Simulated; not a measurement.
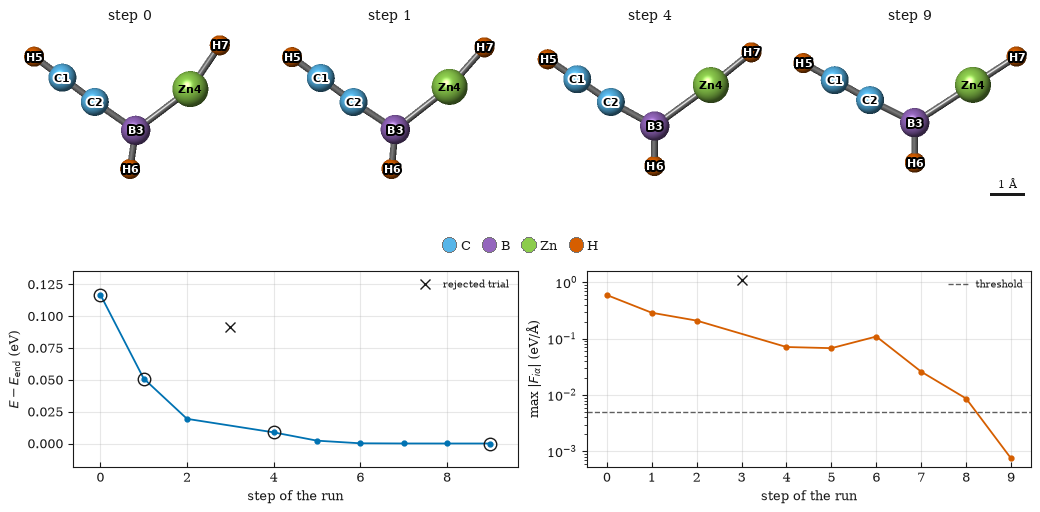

Frames of a relaxation of C2H3BZn, marked on the history of the run. The picture is a ball-and-stick view, seen at a tilt.

The start comes from GFN2-xTB.

Level of theory: RKS PBE0-D4/def2-TZVP.

The input:
```yaml
crystal:
  periodic: [false, false, false]
  atoms:
    - {symbol: C, position_ang: [-1.899530, 0.029420, -0.244170]}
    - {symbol: C, position_ang: [-0.828060, -0.107930, 0.306380]}
    - {symbol: B, position_ang: [0.512540, -0.256490, 0.937200]}
    - {symbol: Zn, position_ang: [1.928520, 0.181780, -0.483430]}
    - {symbol: H, position_ang: [-2.832730, 0.142050, -0.717440]}
    - {symbol: H, position_ang: [0.532090, -0.577770, 2.062170]}
    - {symbol: H, position_ang: [2.587170, 0.588930, -1.860710]}
basis:
  gaussian: {orbitals: def2-TZVP}
hamiltonian: {xc: pbe0, dispersion: d4}
relax: {f_tol: 0.005, max_steps: 150}
```

Launched with:
```bash
dft run in.yaml --threads 2 --pin off --events-out ev --progress --plain --max-ram 4352MiB
```

Q: Describe the path.

A: The energy falls by 0.117 eV in 8 accepted moves (9 points after the start). Largest force component: 0.6 eV/Å at the start, 0.00075 eV/Å at the end. The line search rejected the trial step at point 3 of the run, counted from 0. The largest move after the best rigid fit is that of H7, 0.60 Å. By element the largest moves are H 0.60 Å, C 0.24 Å, B 0.23 Å, Zn 0.15 Å. Some distances before and after: B3–H6 1.170 → 1.198 Å, B3–Zn4 2.053 → 2.079 Å, Zn4–H7 1.580 → 1.557 Å, C1–H5 1.052 → 1.066 Å. Among the angles between lasting bonds that change: B3–Zn4–H7 161.0° → 179.9°, Zn4–B3–H6 135.4° → 122.9°, C2–B3–Zn4 107.8° → 120.0°. From step 0 to 1: H7 moves most (0.15 Å), energy −0.066 eV. From step 1 to 4: H7 moves most (0.26 Å), energy −0.042 eV. From step 4 to 9: H7 moves most (0.20 Å), energy −0.009 eV.

| step | E − E(0), eV | largest force component, eV/Å | note |
| --- | --- | --- | --- |
| 0 | 0.0000 | 0.5960 |  |
| 1 | -0.0659 | 0.2891 |  |
| 2 | -0.0976 | 0.2097 |  |
| 3 | -0.0254 | 1.1166 | rejected |
| 4 | -0.1082 | 0.0712 |  |
| 5 | -0.1147 | 0.0680 |  |
| 6 | -0.1168 | 0.1094 |  |
| 7 | -0.1170 | 0.0260 |  |
| 8 | -0.1170 | 0.0087 |  |
| 9 | -0.1170 | 0.0008 |  |

Run time: the PBE0-D4/def2-TZVP relaxation behind this (7 atoms in its input) took 38 s of wall time on 2 threads of Arm Neoverse V2. The host was shared with other jobs. The program was a development build.
